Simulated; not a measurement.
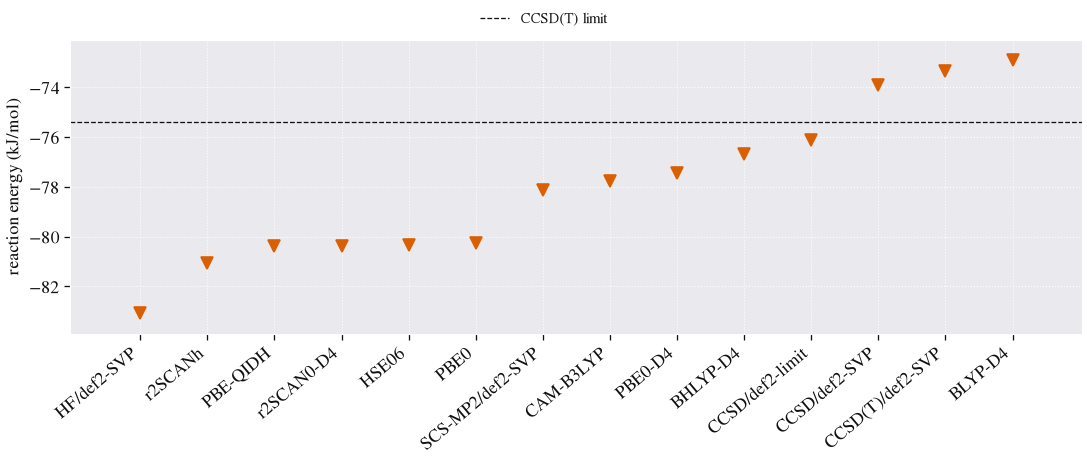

Electronic reaction energy of CH₄BIO₂ (OB(O)CI) + HBr (Br) → BH₂O₂Br (OB(O)Br) + CH₃I (CI) (SMILES in brackets) at several levels (functionals in def2-TZVPP unless a basis is named), isolated molecules at PBE0-D4 triple-zeta geometries, minima by their frequencies, no zero-point or thermal terms. The line is frozen-core CCSD(T) at the basis limit (MP2 extrapolated from triple and quadruple zeta, plus CCSD(T) less MP2 in a smaller set). PBE-QIDH holds a correlation term that converges slowly with the basis, so part of the distance to the limit is basis error. No dispersion term is added to r2SCANh, PBE-QIDH, HSE06, PBE0 and CAM-B3LYP. The distance of HF/def2-SVP, SCS-MP2/def2-SVP, CCSD/def2-SVP and CCSD(T)/def2-SVP to the limit includes basis error. Core potentials past Kr.

> What range do the values span, the line included?

From −83.1 kJ/mol (HF/def2-SVP) to −72.9 kJ/mol (BLYP-D4).

> Give the values.

```
           level  kJ/mol  less CCSD(T) limit
     HF/def2-SVP   −83.1                −7.7
         r2SCANh   −81.0                −5.7
        PBE-QIDH   −80.4                −5.0
      r2SCAN0-D4   −80.4                −5.0
           HSE06   −80.3                −4.9
            PBE0   −80.3                −4.9
SCS-MP2/def2-SVP   −78.1                −2.7
       CAM-B3LYP   −77.8                −2.4
         PBE0-D4   −77.4                −2.1
        BHLYP-D4   −76.7                −1.3
 CCSD/def2-limit   −76.1                −0.7
   CCSD/def2-SVP   −73.9                 1.5
CCSD(T)/def2-SVP   −73.4                 2.0
         BLYP-D4   −72.9                 2.5
   CCSD(T) limit   −75.4                 0.0
```

Known limits of this run: no scalar relativity up to krypton; outer-core shells are correlated without core-valence functions, which makes the correlated values less sure; spin-orbit coupling is left out, and with I it can shift these values; one conformer of each flexible molecule.
